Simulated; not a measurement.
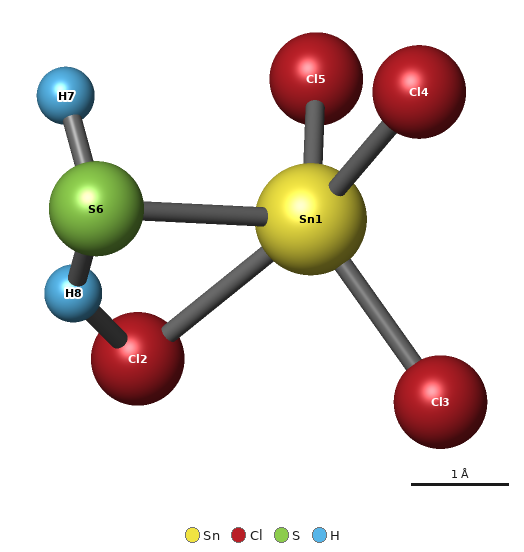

Fig. 1: The structure as given in the input (ball-and-stick view, seen at a tilt; atoms are numbered from 1 in the order of the input). Sticks mark near contacts. Bond lengths as drawn: Cl–H 1.62 Å, Cl–Sn 2.33 to 2.65 Å, H–S 1.35 to 1.59 Å and S–Sn 2.58 Å.

**Molecular dynamics of SnH₂SCl₄ (part 1 of 4)**

System: SnH₂SCl₄.
Method: RKS PBE0-D4/def2-SVP.

It belongs to a series of runs on one base structure; here: dynamics from the highest image of the converged band. Figures and captions count atoms from 1; the log counts them from 0 in places.

## What the program printed
```
Engine: dft, aarch64-unknown-linux-gnu
Functional definition: PBE0
  parameter a = 0.25
  parameter kappa = 0.804
  parameter beta = 0.06672455060314922
  exchange = (1 - a)*pbe_x(kappa = kappa, mu = beta*pi^2/3) + a*exact_x
  correlation = pbe_c(beta = beta)
1325 factors; integrals over basis functions are off by at most 2.4e-4 eV
mean field evaluation 1: about -66753.0627 eV, gradient 2.4e1 eV
mean field evaluation 2: about -66751.6226 eV, gradient 3.4e1 eV
mean field evaluation 4: about -66754.7664 eV, gradient 5.5e-1 eV
mean field evaluation 8: about -66754.7735 eV, gradient 3.8e-2 eV
mean field -66754.77355238 eV, -2453.1926800394 hartree, gradient 2.6e-5 eV, S^2 0.000000; 0 other end points of the search recorded, 0 dependent functions left out
the calculation of the forces begins
reference -66754.77357916 eV, -2453.1926810233 hartree; 54, 54 occupied and 72, 72 virtual orbitals, 1325 factors
md step     0: t =     0.00 fs  T =   100.0 K  F+E_penalty+E_count = -66755.12942520 eV  E_kin = 0.077556 eV  conserved = -66755.05186920 eV  (25 SCF iters)
these checks for a lower state are left out or cut short: starts, cluster_reference, orbital_swaps, neighbouring_geometries, increment
1325 factors; integrals over basis functions are off by at most 2.3e-4 eV
mean field evaluation 16: about -66754.7663 eV, gradient 3.0e-1 eV
mean field -66754.77346354 eV, -2453.1926767744 hartree, gradient 1.1e-5 eV, S^2 0.000000; 0 other end points of the search recorded, 0 dependent functions left out
the calculation of the forces begins
reference -66754.77349031 eV, -2453.1926777583 hartree; 54, 54 occupied and 72, 72 virtual orbitals, 1325 factors
md step     1: t =     0.50 fs  T =    99.9 K  F+E_penalty+E_count = -66755.12938536 eV  E_kin = 0.077517 eV  conserved = -66755.05186864 eV  (23 SCF iters)
[... from here on the SCF iterations and repeated set-up lines of each step are left out, up to the last step ...]
md step     2: t =     1.00 fs  T =    99.7 K  F+E_penalty+E_count = -66755.12916852 eV  E_kin = 0.077301 eV  conserved = -66755.05186746 eV  (23 SCF iters)
md step     3: t =     1.50 fs  T =    99.2 K  F+E_penalty+E_count = -66755.12879176 eV  E_kin = 0.076926 eV  conserved = -66755.05186595 eV  (22 SCF iters)
md step     4: t =     2.00 fs  T =    98.5 K  F+E_penalty+E_count = -66755.12827841 eV  E_kin = 0.076414 eV  conserved = -66755.05186413 eV  (23 SCF iters)
md step     5: t =     2.50 fs  T =    97.7 K  F+E_penalty+E_count = -66755.12765526 eV  E_kin = 0.075793 eV  conserved = -66755.05186226 eV  (23 SCF iters)
md step     6: t =     3.00 fs  T =    96.8 K  F+E_penalty+E_count = -66755.12694938 eV  E_kin = 0.075089 eV  conserved = -66755.05186069 eV  (23 SCF iters)
md step     7: t =     3.50 fs  T =    95.8 K  F+E_penalty+E_count = -66755.12618542 eV  E_kin = 0.074326 eV  conserved = -66755.05185932 eV  (23 SCF iters)
md step     8: t =     4.00 fs  T =    94.8 K  F+E_penalty+E_count = -66755.12538496 eV  E_kin = 0.073527 eV  conserved = -66755.05185787 eV  (23 SCF iters)
md step     9: t =     4.50 fs  T =    93.8 K  F+E_penalty+E_count = -66755.12456790 eV  E_kin = 0.072711 eV  conserved = -66755.05185686 eV  (22 SCF iters)
md step    10: t =     5.00 fs  T =    92.7 K  F+E_penalty+E_count = -66755.12375193 eV  E_kin = 0.071896 eV  conserved = -66755.05185572 eV  (23 SCF iters)
md step    11: t =     5.50 fs  T =    91.7 K  F+E_penalty+E_count = -66755.12295590 eV  E_kin = 0.071101 eV  conserved = -66755.05185447 eV  (23 SCF iters)
md step    12: t =     6.00 fs  T =    90.7 K  F+E_penalty+E_count = -66755.12220045 eV  E_kin = 0.070347 eV  conserved = -66755.05185306 eV  (23 SCF iters)
md step    13: t =     6.50 fs  T =    89.8 K  F+E_penalty+E_count = -66755.12150872 eV  E_kin = 0.069657 eV  conserved = -66755.05185180 eV  (23 SCF iters)
md step    14: t =     7.00 fs  T =    89.0 K  F+E_penalty+E_count = -66755.12090431 eV  E_kin = 0.069054 eV  conserved = -66755.05185042 eV  (23 SCF iters)
md step    15: t =     7.50 fs  T =    88.4 K  F+E_penalty+E_count = -66755.12041018 eV  E_kin = 0.068561 eV  conserved = -66755.05184920 eV  (23 SCF iters)
md step    16: t =     8.00 fs  T =    87.9 K  F+E_penalty+E_count = -66755.12004508 eV  E_kin = 0.068196 eV  conserved = -66755.05184859 eV  (23 SCF iters)
md step    17: t =     8.50 fs  T =    87.6 K  F+E_penalty+E_count = -66755.11981965 eV  E_kin = 0.067971 eV  conserved = -66755.05184870 eV  (23 SCF iters)
md step    18: t =     9.00 fs  T =    87.5 K  F+E_penalty+E_count = -66755.11973387 eV  E_kin = 0.067884 eV  conserved = -66755.05184966 eV  (23 SCF iters)
md step    19: t =     9.50 fs  T =    87.6 K  F+E_penalty+E_count = -66755.11977508 eV  E_kin = 0.067924 eV  conserved = -66755.05185147 eV  (22 SCF iters)
md step    20: t =    10.00 fs  T =    87.8 K  F+E_penalty+E_count = -66755.11991777 eV  E_kin = 0.068064 eV  conserved = -66755.05185407 eV  (23 SCF iters)
md step    21: t =    10.50 fs  T =    88.0 K  F+E_penalty+E_count = -66755.12012507 eV  E_kin = 0.068268 eV  conserved = -66755.05185727 eV  (26 SCF iters)
md step    22: t =    11.00 fs  T =    88.3 K  F+E_penalty+E_count = -66755.12035229 eV  E_kin = 0.068491 eV  conserved = -66755.05186118 eV  (23 SCF iters)
md step    23: t =    11.50 fs  T =    88.6 K  F+E_penalty+E_count = -66755.12054983 eV  E_kin = 0.068685 eV  conserved = -66755.05186479 eV  (24 SCF iters)
md step    24: t =    12.00 fs  T =    88.7 K  F+E_penalty+E_count = -66755.12067035 eV  E_kin = 0.068802 eV  conserved = -66755.05186799 eV  (24 SCF iters)
md step    25: t =    12.50 fs  T =    88.7 K  F+E_penalty+E_count = -66755.12067276 eV  E_kin = 0.068802 eV  conserved = -66755.05187030 eV  (23 SCF iters)
md step    26: t =    13.00 fs  T =    88.5 K  F+E_penalty+E_count = -66755.12052818 eV  E_kin = 0.068656 eV  conserved = -66755.05187189 eV  (24 SCF iters)
md step    27: t =    13.50 fs  T =    88.1 K  F+E_penalty+E_count = -66755.12022302 eV  E_kin = 0.068351 eV  conserved = -66755.05187240 eV  (23 SCF iters)
md step    28: t =    14.00 fs  T =    87.5 K  F+E_penalty+E_count = -66755.11976281 eV  E_kin = 0.067891 eV  conserved = -66755.05187158 eV  (24 SCF iters)
md step    29: t =    14.50 fs  T =    86.8 K  F+E_penalty+E_count = -66755.11917457 eV  E_kin = 0.067305 eV  conserved = -66755.05186943 eV  (24 SCF iters)
md step    30: t =    15.00 fs  T =    85.9 K  F+E_penalty+E_count = -66755.11850739 eV  E_kin = 0.066642 eV  conserved = -66755.05186576 eV  (24 SCF iters)
md step    31: t =    15.50 fs  T =    85.1 K  F+E_penalty+E_count = -66755.11783242 eV  E_kin = 0.065972 eV  conserved = -66755.05186078 eV  (24 SCF iters)
md step    32: t =    16.00 fs  T =    84.3 K  F+E_penalty+E_count = -66755.11723990 eV  E_kin = 0.065385 eV  conserved = -66755.05185483 eV  (24 SCF iters)
md step    33: t =    16.50 fs  T =    83.8 K  F+E_penalty+E_count = -66755.11683369 eV  E_kin = 0.064985 eV  conserved = -66755.05184834 eV  (22 SCF iters)
md step    34: t =    17.00 fs  T =    83.7 K  F+E_penalty+E_count = -66755.11672305 eV  E_kin = 0.064881 eV  conserved = -66755.05184213 eV  (23 SCF iters)
md step    35: t =    17.50 fs  T =    84.0 K  F+E_penalty+E_count = -66755.11701076 eV  E_kin = 0.065174 eV  conserved = -66755.05183707 eV  (22 SCF iters)
md step    36: t =    18.00 fs  T =    85.0 K  F+E_penalty+E_count = -66755.11777952 eV  E_kin = 0.065946 eV  conserved = -66755.05183383 eV  (23 SCF iters)
md step    37: t =    18.50 fs  T =    86.7 K  F+E_penalty+E_count = -66755.11907905 eV  E_kin = 0.067246 eV  conserved = -66755.05183336 eV  (23 SCF iters)
md step    38: t =    19.00 fs  T =    89.1 K  F+E_penalty+E_count = -66755.12091484 eV  E_kin = 0.069079 eV  conserved = -66755.05183612 eV  (22 SCF iters)
md step    39: t =    19.50 fs  T =    92.1 K  F+E_penalty+E_count = -66755.12324274 eV  E_kin = 0.071401 eV  conserved = -66755.05184191 eV  (22 SCF iters)
md step    40: t =    20.00 fs  T =    95.6 K  F+E_penalty+E_count = -66755.12597099 eV  E_kin = 0.074121 eV  conserved = -66755.05185011 eV  (23 SCF iters)
md step    41: t =    20.50 fs  T =    99.4 K  F+E_penalty+E_count = -66755.12896973 eV  E_kin = 0.077110 eV  conserved = -66755.05185974 eV  (23 SCF iters)
md step    42: t =    21.00 fs  T =   103.4 K  F+E_penalty+E_count = -66755.13208681 eV  E_kin = 0.080217 eV  conserved = -66755.05186956 eV  (23 SCF iters)
md step    43: t =    21.50 fs  T =   107.4 K  F+E_penalty+E_count = -66755.13516747 eV  E_kin = 0.083289 eV  conserved = -66755.05187823 eV  (23 SCF iters)
md step    44: t =    22.00 fs  T =   111.1 K  F+E_penalty+E_count = -66755.13807468 eV  E_kin = 0.086190 eV  conserved = -66755.05188438 eV  (25 SCF iters)
md step    45: t =    22.50 fs  T =   114.5 K  F+E_penalty+E_count = -66755.14070797 eV  E_kin = 0.088820 eV  conserved = -66755.05188768 eV  (23 SCF iters)
md step    46: t =    23.00 fs  T =   117.5 K  F+E_penalty+E_count = -66755.14301513 eV  E_kin = 0.091128 eV  conserved = -66755.05188747 eV  (22 SCF iters)
md step    47: t =    23.50 fs  T =   120.1 K  F+E_penalty+E_count = -66755.14499982 eV  E_kin = 0.093116 eV  conserved = -66755.05188377 eV  (22 SCF iters)
md step    48: t =    24.00 fs  T =   122.3 K  F+E_penalty+E_count = -66755.14672126 eV  E_kin = 0.094844 eV  conserved = -66755.05187698 eV  (23 SCF iters)
md step    49: t =    24.50 fs  T =   124.3 K  F+E_penalty+E_count = -66755.14828764 eV  E_kin = 0.096420 eV  conserved = -66755.05186788 eV  (23 SCF iters)
md step    50: t =    25.00 fs  T =   126.3 K  F+E_penalty+E_count = -66755.14984397 eV  E_kin = 0.097986 eV  conserved = -66755.05185749 eV  (23 SCF iters)
md step    51: t =    25.50 fs  T =   128.6 K  F+E_penalty+E_count = -66755.15155560 eV  E_kin = 0.099709 eV  conserved = -66755.05184705 eV  (22 SCF iters)
md step    52: t =    26.00 fs  T =   131.2 K  F+E_penalty+E_count = -66755.15358879 eV  E_kin = 0.101751 eV  conserved = -66755.05183786 eV  (23 SCF iters)
md step    53: t =    26.50 fs  T =   134.4 K  F+E_penalty+E_count = -66755.15609007 eV  E_kin = 0.104259 eV  conserved = -66755.05183110 eV  (23 SCF iters)
md step    54: t =    27.00 fs  T =   138.4 K  F+E_penalty+E_count = -66755.15916649 eV  E_kin = 0.107339 eV  conserved = -66755.05182790 eV  (22 SCF iters)
md step    55: t =    27.50 fs  T =   143.2 K  F+E_penalty+E_count = -66755.16286830 eV  E_kin = 0.111039 eV  conserved = -66755.05182915 eV  (23 SCF iters)
md step    56: t =    28.00 fs  T =   148.7 K  F+E_penalty+E_count = -66755.16717620 eV  E_kin = 0.115341 eV  conserved = -66755.05183522 eV  (23 SCF iters)
md step    57: t =    28.50 fs  T =   154.9 K  F+E_penalty+E_count = -66755.17199584 eV  E_kin = 0.120150 eV  conserved = -66755.05184595 eV  (24 SCF iters)
md step    58: t =    29.00 fs  T =   161.6 K  F+E_penalty+E_count = -66755.17716101 eV  E_kin = 0.125300 eV  conserved = -66755.05186063 eV  (23 SCF iters)
md step    59: t =    29.50 fs  T =   168.4 K  F+E_penalty+E_count = -66755.18244703 eV  E_kin = 0.130569 eV  conserved = -66755.05187775 eV  (23 SCF iters)
md step    60: t =    30.00 fs  T =   175.0 K  F+E_penalty+E_count = -66755.18759563 eV  E_kin = 0.135701 eV  conserved = -66755.05189503 eV  (23 SCF iters)
md step    61: t =    30.50 fs  T =   181.1 K  F+E_penalty+E_count = -66755.19235056 eV  E_kin = 0.140441 eV  conserved = -66755.05190973 eV  (23 SCF iters)
md step    62: t =    31.00 fs  T =   186.4 K  F+E_penalty+E_count = -66755.19650106 eV  E_kin = 0.144582 eV  conserved = -66755.05191888 eV  (24 SCF iters)
md step    63: t =    31.50 fs  T =   190.8 K  F+E_penalty+E_count = -66755.19992739 eV  E_kin = 0.148007 eV  conserved = -66755.05191990 eV  (24 SCF iters)
md step    64: t =    32.00 fs  T =   194.3 K  F+E_penalty+E_count = -66755.20263934 eV  E_kin = 0.150728 eV  conserved = -66755.05191145 eV  (24 SCF iters)
md step    65: t =    32.50 fs  T =   197.2 K  F+E_penalty+E_count = -66755.20479548 eV  E_kin = 0.152902 eV  conserved = -66755.05189382 eV  (23 SCF iters)
md step    66: t =    33.00 fs  T =   199.6 K  F+E_penalty+E_count = -66755.20669344 eV  E_kin = 0.154824 eV  conserved = -66755.05186990 eV  (24 SCF iters)
md step    67: t =    33.50 fs  T =   202.3 K  F+E_penalty+E_count = -66755.20872338 eV  E_kin = 0.156879 eV  conserved = -66755.05184468 eV  (23 SCF iters)
md step    68: t =    34.00 fs  T =   205.6 K  F+E_penalty+E_count = -66755.21128978 eV  E_kin = 0.159466 eV  conserved = -66755.05182420 eV  (23 SCF iters)
md step    69: t =    34.50 fs  T =   210.0 K  F+E_penalty+E_count = -66755.21471750 eV  E_kin = 0.162904 eV  conserved = -66755.05181400 eV  (22 SCF iters)
md step    70: t =    35.00 fs  T =   215.8 K  F+E_penalty+E_count = -66755.21916727 eV  E_kin = 0.167350 eV  conserved = -66755.05181725 eV  (23 SCF iters)
md step    71: t =    35.50 fs  T =   222.7 K  F+E_penalty+E_count = -66755.22458769 eV  E_kin = 0.172754 eV  conserved = -66755.05183361 eV  (23 SCF iters)
md step    72: t =    36.00 fs  T =   230.6 K  F+E_penalty+E_count = -66755.23072104 eV  E_kin = 0.178862 eV  conserved = -66755.05185930 eV  (23 SCF iters)
md step    73: t =    36.50 fs  T =   238.9 K  F+E_penalty+E_count = -66755.23716260 eV  E_kin = 0.185274 eV  conserved = -66755.05188818 eV  (22 SCF iters)
md step    74: t =    37.00 fs  T =   247.0 K  F+E_penalty+E_count = -66755.24345600 eV  E_kin = 0.191542 eV  conserved = -66755.05191358 eV  (23 SCF iters)
md step    75: t =    37.50 fs  T =   254.4 K  F+E_penalty+E_count = -66755.24919677 eV  E_kin = 0.197267 eV  conserved = -66755.05193025 eV  (23 SCF iters)
md step    76: t =    38.00 fs  T =   260.7 K  F+E_penalty+E_count = -66755.25411567 eV  E_kin = 0.202180 eV  conserved = -66755.05193537 eV  (23 SCF iters)
md step    77: t =    38.50 fs  T =   265.9 K  F+E_penalty+E_count = -66755.25812437 eV  E_kin = 0.206196 eV  conserved = -66755.05192872 eV  (23 SCF iters)
md step    78: t =    39.00 fs  T =   270.0 K  F+E_penalty+E_count = -66755.26131893 eV  E_kin = 0.209406 eV  conserved = -66755.05191276 eV  (23 SCF iters)
md step    79: t =    39.50 fs  T =   273.4 K  F+E_penalty+E_count = -66755.26394564 eV  E_kin = 0.212055 eV  conserved = -66755.05189101 eV  (23 SCF iters)
md step    80: t =    40.00 fs  T =   276.5 K  F+E_penalty+E_count = -66755.26634458 eV  E_kin = 0.214477 eV  conserved = -66755.05186766 eV  (23 SCF iters)
md step    81: t =    40.50 fs  T =   279.8 K  F+E_penalty+E_count = -66755.26888317 eV  E_kin = 0.217036 eV  conserved = -66755.05184677 eV  (23 SCF iters)
md step    82: t =    41.00 fs  T =   283.7 K  F+E_penalty+E_count = -66755.27189188 eV  E_kin = 0.220060 eV  conserved = -66755.05183163 eV  (24 SCF iters)
md step    83: t =    41.50 fs  T =   288.5 K  F+E_penalty+E_count = -66755.27561072 eV  E_kin = 0.223786 eV  conserved = -66755.05182459 eV  (24 SCF iters)
md step    84: t =    42.00 fs  T =   294.4 K  F+E_penalty+E_count = -66755.28015101 eV  E_kin = 0.228324 eV  conserved = -66755.05182705 eV  (23 SCF iters)
md step    85: t =    42.50 fs  T =   301.2 K  F+E_penalty+E_count = -66755.28547473 eV  E_kin = 0.233636 eV  conserved = -66755.05183895 eV  (24 SCF iters)
md step    86: t =    43.00 fs  T =   308.9 K  F+E_penalty+E_count = -66755.29139448 eV  E_kin = 0.239535 eV  conserved = -66755.05185912 eV  (23 SCF iters)
md step    87: t =    43.50 fs  T =   316.8 K  F+E_penalty+E_count = -66755.29759403 eV  E_kin = 0.245709 eV  conserved = -66755.05188498 eV  (26 SCF iters)
md step    88: t =    44.00 fs  T =   324.6 K  F+E_penalty+E_count = -66755.30367142 eV  E_kin = 0.251759 eV  conserved = -66755.05191255 eV  (23 SCF iters)
md step    89: t =    44.50 fs  T =   331.7 K  F+E_penalty+E_count = -66755.30920289 eV  E_kin = 0.257266 eV  conserved = -66755.05193666 eV  (23 SCF iters)
md step    90: t =    45.00 fs  T =   337.7 K  F+E_penalty+E_count = -66755.31382339 eV  E_kin = 0.261871 eV  conserved = -66755.05195226 eV  (23 SCF iters)
md step    91: t =    45.50 fs  T =   342.1 K  F+E_penalty+E_count = -66755.31730946 eV  E_kin = 0.265355 eV  conserved = -66755.05195457 eV  (23 SCF iters)
md step    92: t =    46.00 fs  T =   345.2 K  F+E_penalty+E_count = -66755.31964898 eV  E_kin = 0.267708 eV  conserved = -66755.05194130 eV  (23 SCF iters)
md step    93: t =    46.50 fs  T =   347.1 K  F+E_penalty+E_count = -66755.32107241 eV  E_kin = 0.269158 eV  conserved = -66755.05191411 eV  (22 SCF iters)
md step    94: t =    47.00 fs  T =   348.3 K  F+E_penalty+E_count = -66755.32202529 eV  E_kin = 0.270147 eV  conserved = -66755.05187877 eV  (23 SCF iters)
md step    95: t =    47.50 fs  T =   349.7 K  F+E_penalty+E_count = -66755.32307562 eV  E_kin = 0.271232 eV  conserved = -66755.05184398 eV  (23 SCF iters)
md step    96: t =    48.00 fs  T =   351.9 K  F+E_penalty+E_count = -66755.32477317 eV  E_kin = 0.272953 eV  conserved = -66755.05182033 eV  (23 SCF iters)
md step    97: t =    48.50 fs  T =   355.5 K  F+E_penalty+E_count = -66755.32749369 eV  E_kin = 0.275679 eV  conserved = -66755.05181454 eV  (23 SCF iters)
md step    98: t =    49.00 fs  T =   360.4 K  F+E_penalty+E_count = -66755.33132798 eV  E_kin = 0.279499 eV  conserved = -66755.05182917 eV  (24 SCF iters)
md step    99: t =    49.50 fs  T =   366.4 K  F+E_penalty+E_count = -66755.33604850 eV  E_kin = 0.284188 eV  conserved = -66755.05186004 eV  (24 SCF iters)
md step   100: t =    50.00 fs  T =   373.0 K  F+E_penalty+E_count = -66755.34117294 eV  E_kin = 0.289275 eV  conserved = -66755.05189794 eV  (23 SCF iters)
md step   101: t =    50.50 fs  T =   379.3 K  F+E_penalty+E_count = -66755.34610156 eV  E_kin = 0.294169 eV  conserved = -66755.05193302 eV  (23 SCF iters)
md step   102: t =    51.00 fs  T =   384.7 K  F+E_penalty+E_count = -66755.35027724 eV  E_kin = 0.298321 eV  conserved = -66755.05195642 eV  (23 SCF iters)
md step   103: t =    51.50 fs  T =   388.6 K  F+E_penalty+E_count = -66755.35332277 eV  E_kin = 0.301359 eV  conserved = -66755.05196338 eV  (23 SCF iters)
md step   104: t =    52.00 fs  T =   390.9 K  F+E_penalty+E_count = -66755.35511720 eV  E_kin = 0.303163 eV  conserved = -66755.05195386 eV  (23 SCF iters)
md step   105: t =    52.50 fs  T =   391.8 K  F+E_penalty+E_count = -66755.35580133 eV  E_kin = 0.303870 eV  conserved = -66755.05193114 eV  (23 SCF iters)
md step   106: t =    53.00 fs  T =   391.7 K  F+E_penalty+E_count = -66755.35572534 eV  E_kin = 0.303824 eV  conserved = -66755.05190113 eV  (23 SCF iters)
md step   107: t =    53.50 fs  T =   391.3 K  F+E_penalty+E_count = -66755.35535855 eV  E_kin = 0.303488 eV  conserved = -66755.05187026 eV  (23 SCF iters)
md step   108: t =    54.00 fs  T =   391.1 K  F+E_penalty+E_count = -66755.35518749 eV  E_kin = 0.303343 eV  conserved = -66755.05184447 eV  (23 SCF iters)
md step   109: t =    54.50 fs  T =   391.7 K  F+E_penalty+E_count = -66755.35562087 eV  E_kin = 0.303792 eV  conserved = -66755.05182841 eV  (23 SCF iters)
md step   110: t =    55.00 fs  T =   393.4 K  F+E_penalty+E_count = -66755.35691442 eV  E_kin = 0.305090 eV  conserved = -66755.05182483 eV  (26 SCF iters)
md step   111: t =    55.50 fs  T =   396.2 K  F+E_penalty+E_count = -66755.35912443 eV  E_kin = 0.307290 eV  conserved = -66755.05183479 eV  (23 SCF iters)
```

Time and hardware: the PBE0-D4/def2-SVP dynamics run behind this (8 atoms in its input) took 8.1 min of wall time on 4 threads of Arm Neoverse V2, with a peak memory of 0.41 GiB. The command was `dft run input.yaml --threads 4 --pin off --max-ram 5120MiB --backend cpu --events-out ev --progress --plain --runs-dir out`. The host was shared with other jobs. The program was a development build.
